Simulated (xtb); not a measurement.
**Geometry relaxation, with input and output: SnHF3 (part 1 of 2)**

- system: SnHF3
- method: GFN0-xTB (xtb 6.7.1)

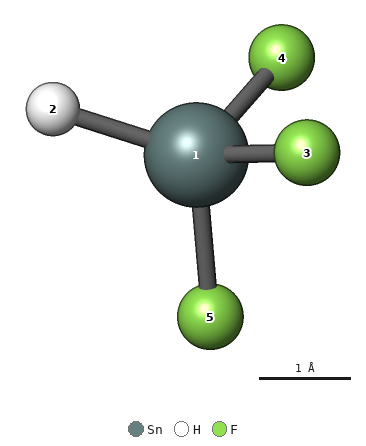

Figure 1. The starting structure (ball-and-stick view, seen on its broad side; atoms are numbered from 1 in the order of the input). Sticks mark near contacts.

## The input (coord)
```
$coord
      0.055096854890      0.046663007195      0.302197442946  sn
      0.031598110530      0.107744624722      3.492444424896  h
      3.185035117298      0.050888434810     -1.321844526914  f
     -1.560035056293      2.937484774425     -1.277186519137  f
     -1.626876559047     -2.785006552881     -1.168306169015  f
$end
```

## File .CHRG
```
0
```

## File .UHF
```
0
```

Machine: 1 thread of Intel Xeon (Sapphire Rapids), 360 GiB of memory available, shared host.

Launched with:
```bash
xtb coord --opt normal --gfn0 --norestart --cma > xtb.out
```

## The program's output
```
* xtb version 6.7.1
   ID    Z sym.   atoms
    1   50 sn     1
    2    1 h      2
    3    9 f      3-5

           -------------------------------------------------
          |                Calculation Setup                |
           -------------------------------------------------

          program call               : xtb coord --opt normal --gfn0 --norestart --cma
          coordinate file            : coord
          omp threads                :                     1

########################################################################
[WARNING] Please study the warnings concerning your input carefully
-1- prog_main_parseArguments: The use of '--gfn0' is discouraged, please use '--gfn 0' next time
########################################################################

           -------------------------------------------------
          |                 G F N 0 - x T B                 |
           -------------------------------------------------

      * Hamiltonian:
        H0-scaling (s, p, d)           2.000000    2.486800    2.270000
        zeta-weighting                 1.000000
      * Dispersion:
        s8                             2.850000
        a1                             0.800000
        a2                             4.600000
        s9                             0.000000
      * Repulsion:
        kExp                           1.500000
        rExp                           1.000000
      * Coulomb:
        alpha                          0.000000
        third order                    atomic
        anisotropic                    false
      * Polar bond correction:
        rad-shift                      0.053700
        strength                      -0.012900
        en-exp                         3.484700
        en-scale                       0.509700

          ...................................................
          :                      SETUP                      :
          :.................................................:
          :  # basis functions                  24          :
          :  # atomic orbitals                  23          :
          :  # shells                           11          :
          :  # electrons                        26          :
          :  electronic temp.          300.0000000     K    :
          :  accuracy                    1.0000000          :
          :  -> integral cutoff          0.2500000E+02      :
          :  -> integral neglect         0.1000000E-07      :
          ...................................................
  Checking positiv definite overlap ...  done.

         #    Occupation            Energy/Eh            Energy/eV
      -------------------------------------------------------------
         1        2.0000           -0.9242370             -25.1498
       ...           ...                  ...                  ...
         7        2.0000           -0.4547336             -12.3739
         8        2.0000           -0.4431716             -12.0593
         9        2.0000           -0.4428966             -12.0518
        10        2.0000           -0.4428182             -12.0497
        11        2.0000           -0.4413660             -12.0102
        12        2.0000           -0.4412546             -12.0071
        13        2.0000           -0.4412148             -12.0061 (HOMO)
        14                         -0.2204446              -5.9986 (LUMO)
        15                         -0.1604051              -4.3648
        16                         -0.1543948              -4.2013
        17                         -0.0866369              -2.3575
        18                         -0.0586368              -1.5956
       ...                                ...                  ...
        23                          0.8174406              22.2437
      -------------------------------------------------------------
                  HL-Gap            0.2207702 Eh            6.0075 eV
             Fermi-level            0.0000000 Eh            0.0000 eV

 EHT (total)                   0 d,  0 h,  0 min,  0.001 sec
 EHT setup                      ...        0 min,  0.000 sec (  4.245%)
 Coordination number            ...        0 min,  0.000 sec (  2.497%)
 EEQ model density              ...        0 min,  0.000 sec (  3.572%)
 D4 Dispersion                  ...        0 min,  0.000 sec (  7.570%)
 Integral evaluation            ...        0 min,  0.000 sec ( 22.975%)
 Cholesky factorization         ...        0 min,  0.000 sec (  1.841%)
 Zeroth order Hamiltonian       ...        0 min,  0.000 sec ( 15.051%)
 Gradient calculation           ...        0 min,  0.000 sec ( 33.026%)

         :::::::::::::::::::::::::::::::::::::::::::::::::::::
         ::                     SUMMARY                     ::
         :::::::::::::::::::::::::::::::::::::::::::::::::::::
         :: total energy             -14.529952238409 Eh    ::
         :: gradient norm              0.035592487544 Eh/a0 ::
         :: HOMO-LUMO gap              6.007463422672 eV    ::
         ::.................................................::
         :: H0 energy                -14.441482444179 Eh    ::
         :: repulsion energy           0.022446984448 Eh    ::
         :: electrostat energy        -0.110095780815 Eh    ::
         :: -> Gsolv                   0.000000000000 Eh    ::
         ::    -> Gsasa                0.000000000000 Eh    ::
         ::    -> Gshift               0.000000000000 Eh    ::
         :: dispersion energy         -0.000820997863 Eh    ::
         :: short-range corr.          0.000000000000 Eh    ::
         :: add. restraining           0.000000000000 Eh    ::
         :: total charge              -0.000000000000 e     ::
         :::::::::::::::::::::::::::::::::::::::::::::::::::::

      -----------------------------------------------------------
     |                   =====================                   |
     |                        A N C O P T                        |
     |                   =====================                   |
     |               Approximate Normal Coordinate               |
     |                Rational Function Optimizer                |
      -----------------------------------------------------------
      -----------------------------------------------------------
     |                   =====================                   |
     |                        A N C O P T                        |
     |                   =====================                   |
     |               Approximate Normal Coordinate               |
     |                Rational Function Optimizer                |
      -----------------------------------------------------------

          ...................................................
          :                      SETUP                      :
          :.................................................:
          :   optimization level            normal          :
          :   max. optcycles                   200          :
          :   ANC micro-cycles                  20          :
          :   degrees of freedom                 9          :
          :.................................................:
          :   RF solver                   davidson          :
          :   write xtbopt.log                true          :
          :   linear?                        false          :
          :   energy convergence         0.5000000E-05 Eh   :
          :   grad. convergence          0.1000000E-02 Eh/α :
          :   maxmium RF displ.          1.0000000          :
          :   Hlow (freq-cutoff)         0.1000000E-01      :
          :   Hmax (freq-cutoff)         5.0000000          :
          :   S6 in model hess.         20.0000000          :
          ...................................................

generating ANC from exact Hessian ...
Using Lindh-Hessian (1995)
 Shifting diagonal of input Hessian by    3.8680584822179970E-003
 Lowest  eigenvalues of input Hessian
    0.000000    0.000000    0.000000    0.000000    0.000000    0.000000
    0.010000    0.011237    0.017929    0.020230    0.022238    0.141099
    0.462242    0.577868    0.678915
 Highest eigenvalues
    0.020230    0.022238    0.141099    0.462242    0.577868    0.678915

........................................................................
.............................. CYCLE    1 ..............................
........................................................................
     Diagonalization            ...        0 min,  0.000 sec
 * total energy  :   -14.5299522 Eh     change        0.0000000E+00 Eh
   gradient norm :     0.0355925 Eh/α   predicted     0.0000000E+00 (   0.00%)
   displ. norm   :     0.3020462 α      lambda       -0.7608015E-02
   maximum displ.:     0.1864334 α      in ANC's #6, #4, #5, ...

........................................................................
.............................. CYCLE    2 ..............................
........................................................................
     Diagonalization            ...        0 min,  0.000 sec
 * total energy  :   -14.5351984 Eh     change       -0.5246128E-02 Eh
   gradient norm :     0.0352638 Eh/α   predicted    -0.4151056E-02 ( -20.87%)
   displ. norm   :     0.4246174 α      lambda       -0.6372334E-02
   maximum displ.:     0.2560323 α      in ANC's #4, #5, #3, ...

........................................................................
.............................. CYCLE    3 ..............................
........................................................................
     Diagonalization            ...        0 min,  0.000 sec
 * total energy  :   -14.5390257 Eh     change       -0.3827320E-02 Eh
   gradient norm :     0.0107488 Eh/α   predicted    -0.3760627E-02 (  -1.74%)
   displ. norm   :     0.1737567 α      lambda       -0.6262024E-03
   maximum displ.:     0.0936672 α      in ANC's #5, #3, #2, ...

........................................................................
.............................. CYCLE    4 ..............................
........................................................................
     Diagonalization            ...        0 min,  0.000 sec
 * total energy  :   -14.5393030 Eh     change       -0.2772742E-03 Eh
   gradient norm :     0.0018027 Eh/α   predicted    -0.3225553E-03 (  16.33%)
   displ. norm   :     0.0523691 α      lambda       -0.2846592E-04
   maximum displ.:     0.0365295 α      in ANC's #1, #4, #2, ...

........................................................................
.............................. CYCLE    5 ..............................
........................................................................
     Diagonalization            ...        0 min,  0.000 sec
 * total energy  :   -14.5393134 Eh     change       -0.1048373E-04 Eh
   gradient norm :     0.0020657 Eh/α   predicted    -0.1425179E-04 (  35.94%)
   displ. norm   :     0.0090860 α      lambda       -0.9292316E-05
   maximum displ.:     0.0052760 α      in ANC's #5, #4, #3, ...

........................................................................
.............................. CYCLE    6 ..............................
........................................................................
     Diagonalization            ...        0 min,  0.000 sec
 * total energy  :   -14.5393196 Eh     change       -0.6198760E-05 Eh
   gradient norm :     0.0007498 Eh/α   predicted    -0.4647953E-05 ( -25.02%)
   displ. norm   :     0.0125837 α      lambda       -0.2777670E-05
   maximum displ.:     0.0087906 α      in ANC's #4, #5, #2, ...
```

Run time: the xtb run behind this (5 atoms in its input) took 0.04 s of wall time on one thread of Intel Xeon Platinum 8488C (Sapphire Rapids). The machine was shared with other jobs, which can slow a run.
